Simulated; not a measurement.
System: C₃H₆FNSi (SMILES C=C(C=N)[SiH2]F).

```xyz
12

C    -0.5573   -1.9487   -0.5311
C    -0.5840   -0.6331   -0.2400
C     0.4763    0.2883   -0.6439
F    -3.0208   -1.0435    1.0467
N     0.3500    1.5202   -0.3145
Si   -1.9825    0.1808    0.7184
H    -1.3662   -2.6157   -0.2156
H     0.2732   -2.3969   -1.0929
H     1.3368   -0.1210   -1.2143
H     1.1393    2.0870   -0.6402
H    -2.7236    1.1796   -0.0935
H    -1.5327    0.7365    2.0203
```

Geometry: r2SCAN-D4/def2-SVP.

Computed with isolated molecule in a Gaussian basis; Kohn-Sham density functional theory, functional PBE0.

> Predict the electron density and electron localisation function between the atoms.

C–N (1.28 Å): the density is about 2.8 e/Å³ at the midpoint; the ELF peaks at about 0.90 between the atoms: localised, covalent bonding.
C–C (1.35 Å): the density is about 2.2 e/Å³ at the midpoint; the ELF peaks at about 0.95 between the atoms, as expected for localised, covalent bonding.
Si–F (1.64 Å): ρ at the midpoint is about 0.97 e/Å³; the ELF peaks at about 0.85 in the valence shell of F, 0.6 Å from its nucleus, and is about 0.50 at the midpoint.
C–Si (1.88 Å): ρ is about 0.97 e/Å³ halfway; the ELF peaks at about 1 between the atoms (localised, covalent bonding).

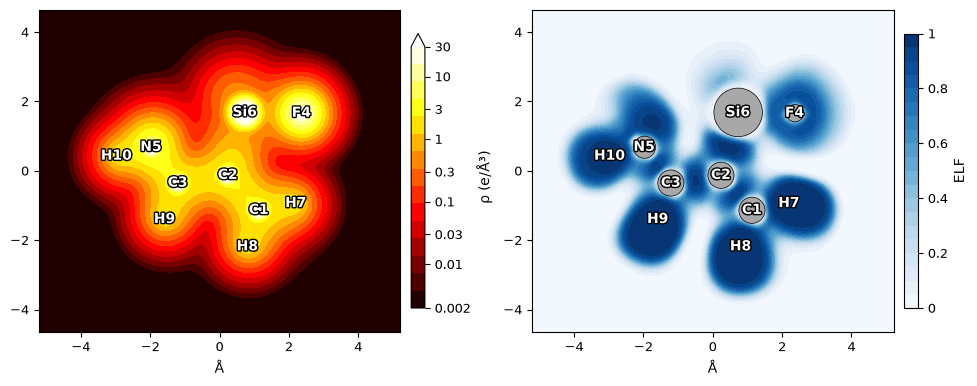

Computed electron density and electron localisation function on the plane of atoms C2, C3 and N5, in this order. Grey discs cover the atomic cores in the ELF map. 

Timing: the run behind this (12 atoms in its input) took 7.2 s (wall time) on 2 threads of Arm Neoverse V2. Command: `dft run input.yaml --threads 2 --pin off --max-ram 4350MiB --events-out events.jsonl --progress --plain --runs-dir runs`. The host was shared with other jobs. The program was a development build.
